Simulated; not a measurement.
## Ligand exchange: SiHBr3 + C2H3Cl3 → SiH(CH3)Br2 + CBrCl3

Species: SiHBr3 `Br[SiH](Br)Br`, singlet; C2H3Cl3 (1,1,1-trichloroethane) `CC(Cl)(Cl)Cl`, singlet; SiH(CH3)Br2, singlet; CBrCl3 (bromotrichloromethane) `ClC(Cl)(Cl)Br`, singlet. The partners trade Br for CH3: Si–Br and C–CH3 bonds give way to Si–CH3 and C–Br.

Shapes, held fixed at every level: PBE0-D4/def2-TZVP. Programs: an electronic-structure code. The zero-point and thermal change to 298 K, harmonic and unscaled (PBE0-D4/def2-TZVP), is -6.4 kJ/mol.

```tsv
level	kind	ΔH(298 K) (kJ/mol)	less CCSD(T)/def2-TZVPP
HF/def2-TZVPP	Hartree–Fock	+158.5	+20.0
r2SCAN-D4/def2-TZVPP	meta-GGA	+138.8	+0.3
r2SCAN0-D4/def2-TZVPP	global hybrid	+145.2	+6.7
wB97M-V/def2-TZVPP	range-separated hybrid	+138.5	0.0
MP2/def2-SVP	perturbation theory	+152.3	+13.8
MP2/def2-TZVPP	perturbation theory	+139.3	+0.8
CCSD(T)/def2-SVP	coupled cluster or CI	+152.1	+13.6
CCSD(T)/def2-TZVPP	coupled cluster or CI	+138.5	0.0
```

The highest level, CCSD(T)/def2-TZVPP, gives ΔH(298 K) = +138.5 kJ/mol; the levels span +138.5 to +158.5. The column of differences is taken from that level and isn't an error. No measured value is set beside it here. Relativity is left out for Br. Outer-core shells of Br are correlated, in sets that cover them unevenly.

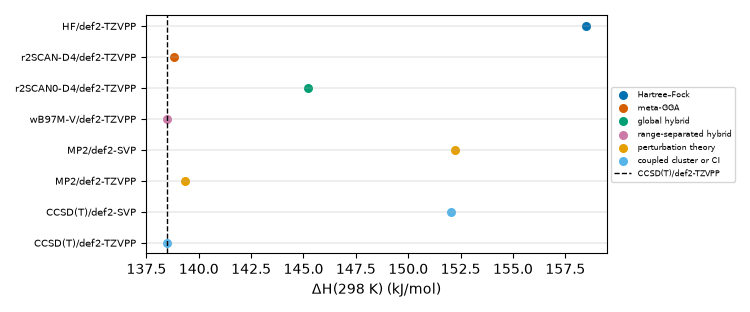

The values of the table, level by level.

Cost: 24 timed runs behind this (inputs of 5 to 8 atoms) took 2.3 s to 5.3 min of wall time each (median 11 s), on 4 threads of various Arm Neoverse and Intel Xeon processors (where recorded). Of these: r2SCAN-D4/def2-TZVPP single point (4 runs), 3 to 8.5 s each; PBE0-D4/def2-TZVP vibrational analysis (4 runs), 61 s to 4.1 min each. This isn't a like-for-like benchmark. Some hosts were shared, so the times are rough. The program was a development build.
